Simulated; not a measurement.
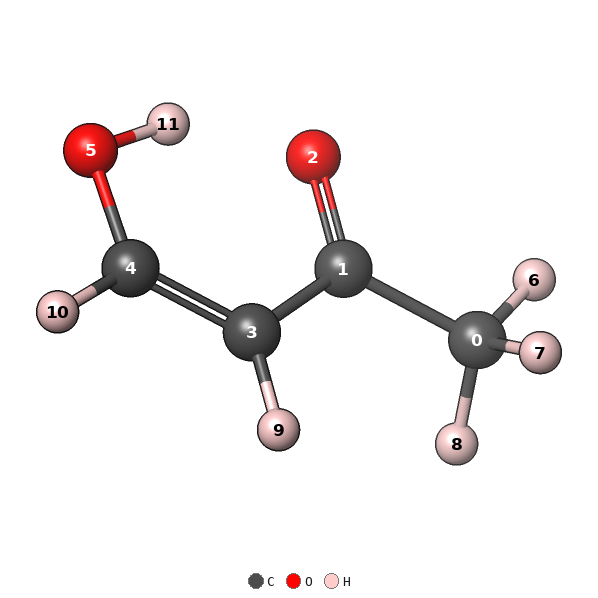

The picture shows the input geometry. Atoms are numbered from 0, in the order of the input.

Input file:

```yaml
crystal:
  periodic: [false, false, false]
  atoms:
    - {symbol: C, position_ang: [-1.711925, 0.660305, -0.381911]}
    - {symbol: C, position_ang: [-0.434891, 0.221145, 0.268111]}
    - {symbol: O, position_ang: [-0.287226, 0.345223, 1.492560]}
    - {symbol: C, position_ang: [0.603873, -0.341134, -0.552670]}
    - {symbol: C, position_ang: [1.764366, -0.740620, 0.030277]}
    - {symbol: O, position_ang: [2.004634, -0.646572, 1.311676]}
    - {symbol: H, position_ang: [-2.395229, 1.054508, 0.367664]}
    - {symbol: H, position_ang: [-1.505590, 1.427259, -1.133360]}
    - {symbol: H, position_ang: [-2.177986, -0.181052, -0.901703]}
    - {symbol: H, position_ang: [0.471476, -0.448053, -1.619825]}
    - {symbol: H, position_ang: [2.581051, -1.171764, -0.544266]}
    - {symbol: H, position_ang: [1.164547, -0.234345, 1.697346]}
basis:
  gaussian: {orbitals: def2-SVP}
magnetization: {spin_polarized: true, initial_magnetization: 0}
hamiltonian: {xc: {name: revPBE}, dispersion: d4}
md: {timestep: 0.5 fs, n_steps: 50, ensemble: nvt_nose_hoover, temperature: 700, initial_velocities: maxwell_boltzmann, seed: 859}
```

Command:

```sh
dft run in.yaml --threads 4 --pin off --events-out ev --progress --plain --max-ram 10444MiB
```

Result (its end):

```
mean field -8330.64382067 eV, -306.1455136965 hartree, gradient 1.8e-5 eV, S^2 0.000000; 1 other end points of the search recorded, 0 dependent functions left out
the calculation of the forces begins
reference -8330.64386085 eV, -306.1455151731 hartree; 23, 23 occupied and 91, 91 virtual orbitals, 1266 factors
md step    50: t =    25.00 fs  T =   206.4 K  F+E_penalty+E_count = -8331.41360459 eV  E_kin = 0.266835 eV  conserved = -8331.15778549 eV  (34 SCF iters, 3 dispersion substeps)
Total energy: -8331.41364477 eV, -306.1738042104 hartree
Atom 0 at    -1.782138     0.803713    -0.505650 Å, force     0.223674    -1.002114     0.685215 eV/Å
Atom 1 at    -0.449346     0.149033     0.329344 Å, force    -1.625870     1.098070    -1.942199 eV/Å
Atom 2 at    -0.376909     0.347879     1.556577 Å, force     0.360206    -0.472295    -0.882752 eV/Å
Atom 3 at     0.587470    -0.497498    -0.535330 Å, force    -1.433854     0.999142     1.453730 eV/Å
Atom 4 at     1.806620    -0.713842     0.033625 Å, force     0.942535    -0.827422    -1.521896 eV/Å
Atom 5 at     2.152743    -0.636577     1.296598 Å, force     1.546435    -0.264708    -0.088658 eV/Å
Atom 6 at    -2.530021     1.004973     0.279352 Å, force    -0.025803     0.068591     0.333614 eV/Å
Atom 7 at    -1.662390     1.791774    -1.030463 Å, force     0.656844    -0.495178     0.239427 eV/Å
Atom 8 at    -2.350374     0.127388    -1.234331 Å, force     1.052266     0.222188     0.525703 eV/Å
Atom 9 at     0.398793    -0.621712    -1.606900 Å, force     0.128656     0.031529    -0.028018 eV/Å
Atom 10 at     2.652121    -1.016850    -0.639814 Å, force    -0.213208     0.050495     0.481075 eV/Å
Atom 11 at     1.403644    -0.345264     1.819552 Å, force    -1.611881     0.591701     0.744758 eV/Å
Dipole moment:     0.083574    -0.075105    -0.398616 e Å
```

The run converged.

Run time: a run of the calculation behind this (12 atoms in its input) took 34 s (wall time) on 4 threads of AMD EPYC 9R45. The host was shared, and the program was a development build.
